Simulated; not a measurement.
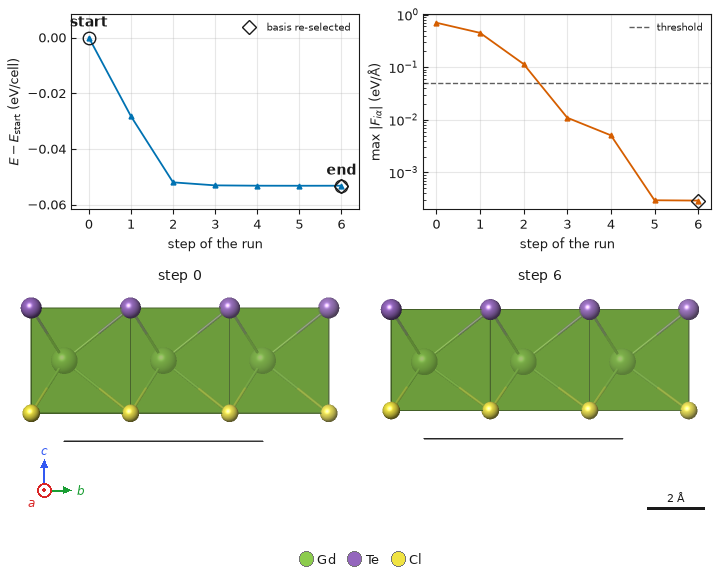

First and last geometry of a relaxation of a slab of composition GdTeCl (coarse preliminary run), with the history of the run. The picture is a polyhedral view of the 2 × 2 repeat of the cell, outlined in the plane, without the vacuum, seen along the a axis.

Method: DFT PBE+U+D3(BJ), scalar-relativistic, plane waves, PAW. Set-up: plane-wave cutoff 420 eV; k-point mesh 6 × 6 × 1; occupations gaussian; smearing width 0.1 eV; U Gd 6.0 eV; collinear spin; cell and atoms relaxed; force threshold 0.05 eV/Å; at most 80 steps.

Did the run converge, and what did it change?

Answer. It converged. The Cl atom moves most relative to the layer's centre: 0.099 Å along the normal (+c). By element the largest moves are Cl 0.099 Å, Te 0.058 Å, Gd 0.041 Å. In the plane the drawn cell goes a 8.145 → 8.141 Å (0.0 %), b 8.145 → 8.141 Å (0.0 %). Among the contacts that change: Cl–Gd 3.006 → 2.920 Å, Gd–Te 3.006 → 2.995 Å. Bond angles that change, for instance: Gd–Cl–Gd 85.3° → 88.4°, Cl–Gd–Cl 85.3° → 88.4°, Te–Gd–Cl 77.1° → 74.7°. After 5 accepted moves (6 points after the start) the energy has fallen by 53.2 meV per cell of the calculation. Largest force component: 0.7 eV/Å at the start, 0.00029 eV/Å at the end. At 1 point the geometry stayed and the basis and grid were re-selected for the new cell (energy shift of less than 0.05 meV per cell of the calculation at most each time). The run took 34 s on 4 threads of Arm Neoverse V2 (shared host), peak memory 1 GiB.

```
step  E − E(0), meV/atom  largest force component, eV/Å                      note
   0                0.00                         0.7042                          
   1               -9.42                         0.4526                          
   2              -17.33                         0.1153                          
   3              -17.69                         0.0110                          
   4              -17.73                         0.0051                          
   5              -17.74                         0.0003                          
   6              -17.73                         0.0003  same geometry, new basis
```
